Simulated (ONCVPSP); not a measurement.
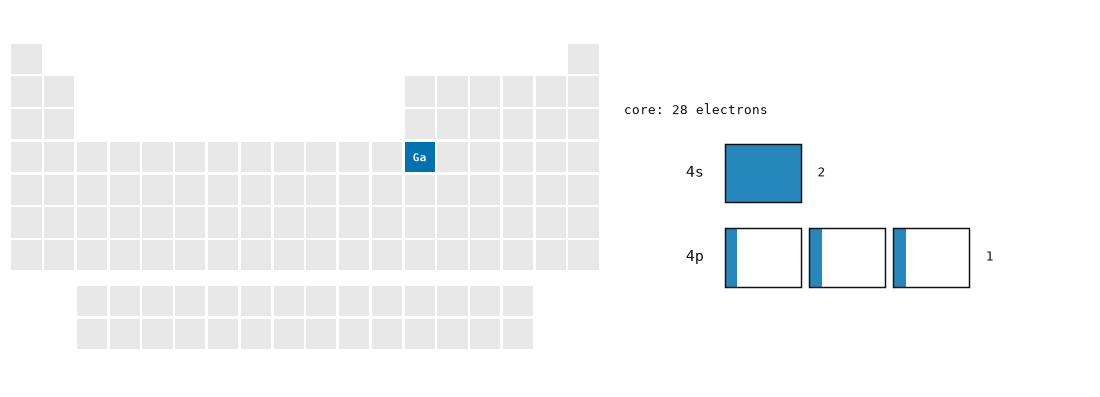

Figure 1. Left, the place of gallium in the periodic table; right, the valence shells of the reference configuration: a box for each of the 2l + 1 orbitals, shaded by the share of the shell that is filled, with the electron count at the right.

**Pseudopotential generation, with input and output: Ga**

- system: gallium (Ga, Z = 31), core [Ar] 3d10, reference valence 4s2 4p1, valence charge 3.
- method: ONCV potential, PBE, scalar-relativistic, made with ONCVPSP 4.0.1

### The input
```
# ATOM AND REFERENCE CONFIGURATION
# atsym  z   nc   nv     iexc    psfile
  Ga 31.00    6    2        4      upf
#
#   n    l    f
    1    0    2.00
    2    0    2.00
    2    1    6.00
    3    0    2.00
    3    1    6.00
    3    2   10.00
    4    0    2.00
    4    1    1.00
#
# PSEUDOPOTENTIAL AND OPTIMIZATION
# lmax
    1
#
#   l,   rc,      ep,       ncon, nbas, qcut
    0    1.35    0.00    3    6    4.50
    1    2.40    0.00    4    7    2.80
#
# LOCAL POTENTIAL
# lloc, lpopt,  rc(5),   dvloc0
    4    3    1.05    4.00
#
# VANDERBILT-KLEINMAN-BYLANDER PROJECTORs
# l, nproj, debl
    0    2    3.90
    1    2    1.10
#
# MODEL CORE CHARGE
# icmod, fcfact, rcfact
    3    4.50    1.25
#
# LOG DERIVATIVE ANALYSIS
# epsh1, epsh2, depsh
   -2.00    5.00    0.02
#
# OUTPUT GRID
# rlmax, drl
    6.00    0.01
#
# TEST CONFIGURATIONS
# ncnf
    4
# nvcnf
#   n    l    f
    2
    4    0    2.00
    4    1    0.00
#
    2
    4    0    1.00
    4    1    0.00
#
    2
    4    0    2.00
    4    1    0.50
#
    2
    4    0    1.00
    4    1    1.00
#
```

Hardware: 1 CPU thread, shared host.

Run as:
```bash
oncvpsp.x < Ga.dat > Ga.out
```

### The program's output (extracts)
```
ONCVPSP  (Optimized Norm-Conservinng Vanderbilt PSeudopotential)
scalar-relativistic version 4.0.1

#   n    l    f        energy (Ha)
    1    0    2.00    -3.7594425E+02
    2    0    2.00    -4.6389588E+01
    2    1    6.00    -4.0381495E+01
    3    0    2.00    -5.4435284E+00
    3    1    6.00    -3.6330117E+00
    3    2   10.00    -7.0391502E-01
    4    0    2.00    -3.2885947E-01
    4    1    1.00    -9.4783800E-02

Reference configufation results
  iterations    31
  all-electron total energy (Ha)   -1.94393780D+03

Begin loop to  construct optimized pseudo wave functions
and semi-local pseudopoentials for all angular momenta

   Wellstate for l =  0  n =  6
     eigenvalue =   3.5711
     asymptotic potential =   4.0711
     half-point radius =  2.9683

Calculating optimized projector #   1

 for l=   0

    Fraction of norm inside rc  0.104277
    Optimizing pswf for qcut=   4.49 a_B^-1,  ecut=  10.10 Ha
    Residual kinetic energy error=  2.75D-03 Ha

    Energy error per electron        Cutoff
         Ha          eV             Ha
         0.01000     0.27211        4.55
         0.00100     0.02721       28.43
         0.00010     0.00272       58.35
         0.00001     0.00027      115.99

Calculating optimized projector #   2

 for l=   0

    Fraction of norm inside rc  0.087012
    Optimizing pswf for qcut=   4.49 a_B^-1,  ecut=  10.10 Ha
    Residual kinetic energy error=  2.12D-02 Ha

    Energy error per electron        Cutoff
         Ha          eV             Ha
         0.01000     0.27211       11.30
         0.00100     0.02721       24.69
         0.00010     0.00272       92.47
         0.00001     0.00027      123.72

   Wellstate for l =  1  n =  5
     eigenvalue =   1.0052
     asymptotic potential =   1.5052
     half-point radius =  3.8098

Calculating optimized projector #   1

 for l=   1

    Fraction of norm inside rc  0.282789
    Optimizing pswf for qcut=   2.79 a_B^-1,  ecut=   3.90 Ha
    Residual kinetic energy error=  3.59D-04 Ha

    Energy error per electron        Cutoff
         Ha          eV             Ha
         0.01000     0.27211        1.34
         0.00100     0.02721        2.36
         0.00010     0.00272       11.98
         0.00001     0.00027       23.72

Calculating optimized projector #   2

 for l=   1

    Fraction of norm inside rc  0.296186
    Optimizing pswf for qcut=   2.79 a_B^-1,  ecut=   3.90 Ha
    Residual kinetic energy error=  7.33D-03 Ha

    Energy error per electron        Cutoff
         Ha          eV             Ha
         0.01000     0.27211        3.04
         0.00100     0.02721        5.89
         0.00010     0.00272       17.36
         0.00001     0.00027       26.35

Construct Vanderbilt / Kleinmman-Bylander projectors

B matrix Hermiticity error, ll=   0
   1   2   -2.0582E-04

  Orthonormal projector coefficients -1.3462E+01  3.6253E+00

B matrix Hermiticity error, ll=   1
   1   2    4.5322E-05

  Orthonormal projector coefficients  3.4275E+00  4.6251E-01

Model core correction analysis
  based on d2Exc/dn_idn_j

d2excae - all-electron derivatives

   -3.252014D-02   -2.437352D-02
   -2.437046D-02   -2.832252D-02

d2excps - pseudofunction derivatives with no core correction

   -4.417702D-02   -2.835030D-02
   -2.835107D-02   -3.010388D-02

rms 2nd derivative error    6.532922E-03

rmatch, rhocmatch    1.7270    0.4099

Teter function model core charge with specified parameters

d2excps - pseudofunction derivatives with core correction

   -3.614909D-02   -2.585585D-02
   -2.585506D-02   -2.938382D-02

rms 2nd derivative error    2.162001E-03

Pseudoatom total energy   -2.138800

Diagnostic tests using Vanderbilt-Kleinman-Bylander pseudopotentials
  1 or more projectors used as specified by nproj input data

   l    rcore       rmatch      e in        delta e   norm test  slope test

   0   1.3513933   1.3924246  -0.3288595  -0.0000507   0.9999114   1.0002012
run_diag: lschvkbbe ERROR   2   1   0  60  3.57114054E+00  3.16402648E+00
   0   1.3513933   1.3924246   3.5711405  -0.4071141   0.2516155   0.3326513

   1   2.4142704   2.4875728  -0.0947838  -0.0000000   1.0000127   0.9999773
   1   2.4142704   2.4875728   1.0052162   0.0000002   1.0001215   1.0001215

 Testing for bound ghosts
   n   l    E NL Schr. Eq   E Basis Diag.   E Cutoff

       0                       -9.559108    101.21  WARNING - GHOST(-)
   1   0       -0.328910       -0.269240    101.21

   2   1       -0.094784       -0.085516     37.86

 Testing for highly-localized positive-energy ghosts
       l    <radius>/rc     E Basis Diag.   E Cutoff

Test configuration 0

   n   l     f        eae           eps        diff
   1   0  2.0000 -375.94425129
   2   0  2.0000  -46.38958798
   2   1  6.0000  -40.38149478
   3   0  2.0000   -5.44352838
   3   1  6.0000   -3.63301169
   3   2 10.0000   -0.70391502
   4   0  2.0000   -0.32885947   -0.32891013   -5.07D-05
   4   1  1.0000   -0.09478380   -0.09478381   -5.61D-09

    Total energies and differences
      AE_ref= -1.94393780D+03  AE_tst= -1.94393780D+03  dif=  0.00D+00
      PS_ref= -2.13880049D+00  PS_tst= -2.13880049D+00  dif=  5.33D-15
      PSP excitation error= -5.33D-15

Test configuration 1

   n   l     f        eae           eps        diff
   1   0  2.0000 -376.25088414
   2   0  2.0000  -46.69347132
   2   1  6.0000  -40.68571976
   3   0  2.0000   -5.74784119
   3   1  6.0000   -3.93746457
   3   2 10.0000   -1.00775638
   4   0  2.0000   -0.60019325   -0.60122332   -1.03D-03

    Total energies and differences
      AE_ref= -1.94393780D+03  AE_tst= -1.94372876D+03  dif=  2.09D-01
      PS_ref= -2.13880049D+00  PS_tst= -1.92990987D+00  dif=  2.09D-01
      PSP excitation error=  1.47D-04

Test configuration 2

   n   l     f        eae           eps        diff
   1   0  2.0000 -376.70002363
   2   0  2.0000  -47.13262576
   2   1  6.0000  -41.12570041
   3   0  2.0000   -6.19075951
   3   1  6.0000   -4.38038008
   3   2 10.0000   -1.44638641
   4   0  1.0000   -0.95804225   -0.96248389   -4.44D-03

    Total energies and differences
      AE_ref= -1.94393780D+03  AE_tst= -1.94295231D+03  dif=  9.85D-01
      PS_ref= -2.13880049D+00  PS_tst= -1.15041519D+00  dif=  9.88D-01
      PSP excitation error= -2.89D-03

Test configuration 3

   n   l     f        eae           eps        diff
   1   0  2.0000 -376.08603799
   2   0  2.0000  -46.53045542
   2   1  6.0000  -40.52248217
   3   0  2.0000   -5.58454472
   3   1  6.0000   -3.77408849
   3   2 10.0000   -0.84483076
   4   0  2.0000   -0.45671221   -0.45704031   -3.28D-04
   4   1  0.5000   -0.20660640   -0.20640486    2.02D-04

    Total energies and differences
      AE_ref= -1.94393780D+03  AE_tst= -1.94386319D+03  dif=  7.46D-02
      PS_ref= -2.13880049D+00  PS_tst= -2.06423115D+00  dif=  7.46D-02
      PSP excitation error=  4.27D-05

Test configuration 4

   n   l     f        eae           eps        diff
   1   0  2.0000 -376.32065050
   2   0  2.0000  -46.75986497
   2   1  6.0000  -40.75221099
   3   0  2.0000   -5.81717299
   3   1  6.0000   -4.00670842
   3   2 10.0000   -1.07488577
   4   0  1.0000   -0.64029182   -0.64276220   -2.47D-03
   4   1  1.0000   -0.36536893   -0.36661555   -1.25D-03

    Total energies and differences
      AE_ref= -1.94393780D+03  AE_tst= -1.94345782D+03  dif=  4.80D-01
      PS_ref= -2.13880049D+00  PS_tst= -1.65765328D+00  dif=  4.81D-01
      PSP excitation error= -1.17D-03
```

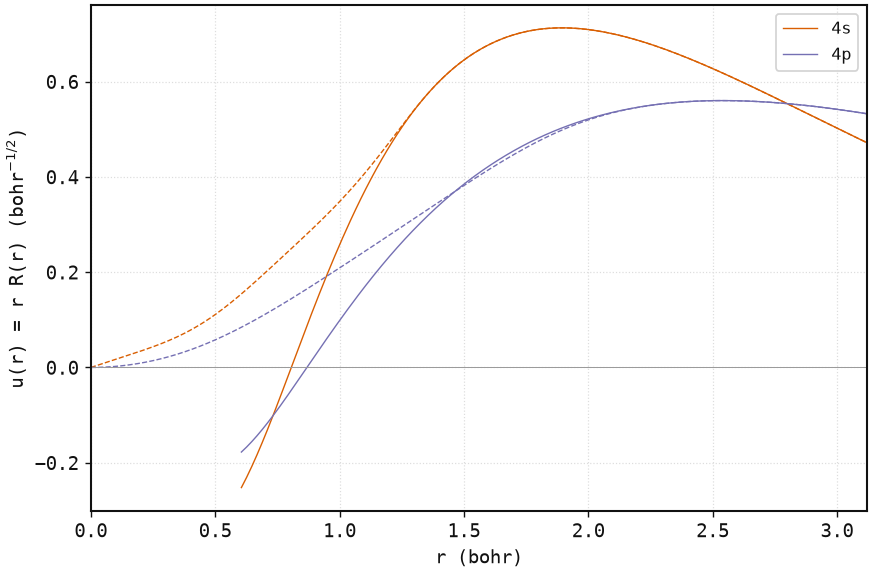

Figure 2. All-electron valence functions (solid) with their pseudo partners (dashed). The innermost oscillations of some all-electron curves aren't drawn. Reference configuration 4s2 4p1.

- Matching radii: 4s at 1.35 bohr; 4p at 2.40 bohr. The curves merge smoothly, so the plot gives these only roughly.
- Nodes of the pseudo-waves: 4s has no node; 4p has no node.
- Cutoffs needed: 28 Ha (loose) and 58 Ha (tight), as the cutoffs at which the residual kinetic energy of the hardest occupied pseudo-wave falls to 1 and 0.1 mHa per electron. The potential isn't sound: its ghost test gives GHOST(-) flagged for s at -260.1 eV; no localised positive-energy state flagged.

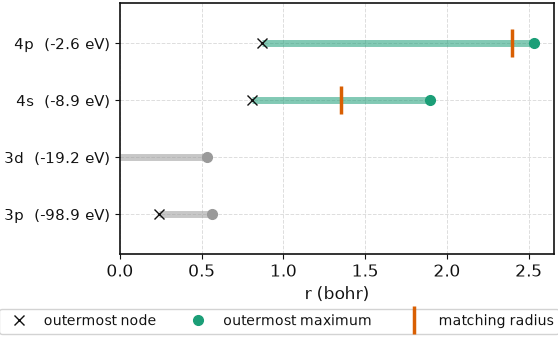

Figure 3. Outer shells of the all-electron reference atom: each bar runs from the outermost node (or the nucleus) to the outermost maximum of u(r); the tick is the radius chosen for the pseudo-wave. Shells without a tick have no pseudo-wave of their own. Levels, nodes and maxima are from ld1.x, scalar-relativistic.

- Radii against the shells: 4s: 1.35 bohr, between node and maximum; 4p: 2.40 bohr, between node and maximum.

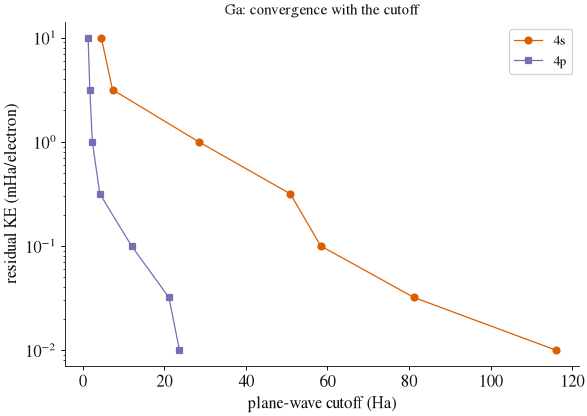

Figure 4. Residual kinetic energy of the pseudo-waves (the first of each channel, and further valence shells) beyond the plane-wave cutoff, as the generator prints it.

- Cutoffs for 1 mHa per electron: 4s: 28 Ha; 4p: 2.4 Ha.
- Hardest wave at 1 mHa per electron: 4s, with rc = 1.35 bohr and qcut = 4.5 1/bohr. The optimisation minimises, but can't always remove, the kinetic energy above qcut²/2 = 10.1 Ha, and a larger rc would as a rule soften the wave at some cost in transferability.
- Cutoffs for the occupied states: 28 Ha for 1 mHa and 58 Ha for 0.1 mHa per electron. The first is set by 4s.

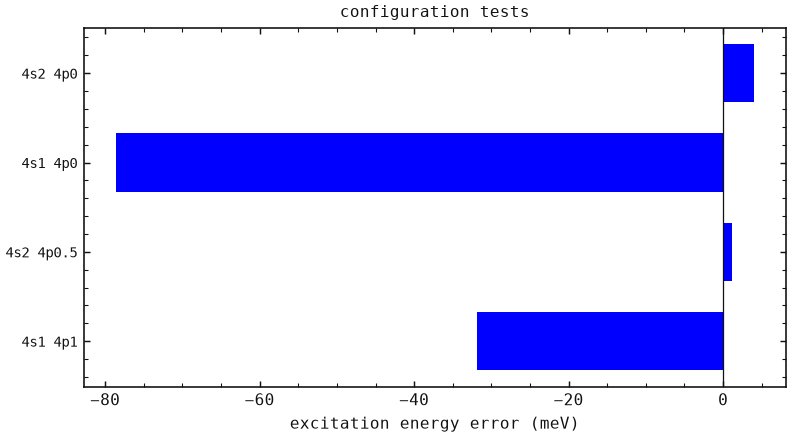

Figure 5. Errors, all-electron minus pseudo, of the energies of valence configurations relative to the unpolarised reference 4s2 4p1.

- Worst configuration: 4s1 4p0 (charge +2): the error is -79 meV on an all-electron energy of +26.82 eV relative to the reference, or 0.29 %.
- Errors in meV: 4s2 4p0: +4.0; 4s1 4p0: -79; 4s2 4p0.5: +1.2; 4s1 4p1: -32.
- Configurations within 10 meV and within 50 meV: 2 and 3 of 4.

### Summary

- outcome: generated, with a ghost state
- cutoffs needed: 28 Ha and 58 Ha (the cutoffs at which the residual kinetic energy of the hardest occupied pseudo-wave falls to 1 and 0.1 mHa per electron)
- ghost test: GHOST(-) flagged for s at -260.1 eV; no localised positive-energy state flagged
- largest excitation error: -79 meV (all-electron minus pseudo) for 4s1 4p0, out of 4 test configurations
- rms error of d²Exc/dni dnj: 6.53 mHa without and 2.16 mHa with the model core
- range over which the phases arctan(r R′/R) at the test radius agree within 0.05 rad (a looser test near the poles than one of phase shifts): s: over the whole range computed; p: up to about 2.4 Ha; d: not judged, local potential alone; f: not judged, local potential alone
- wall time: 4 s

### Remarks

The potential has a bound ghost state, so it can't be used as it stands.
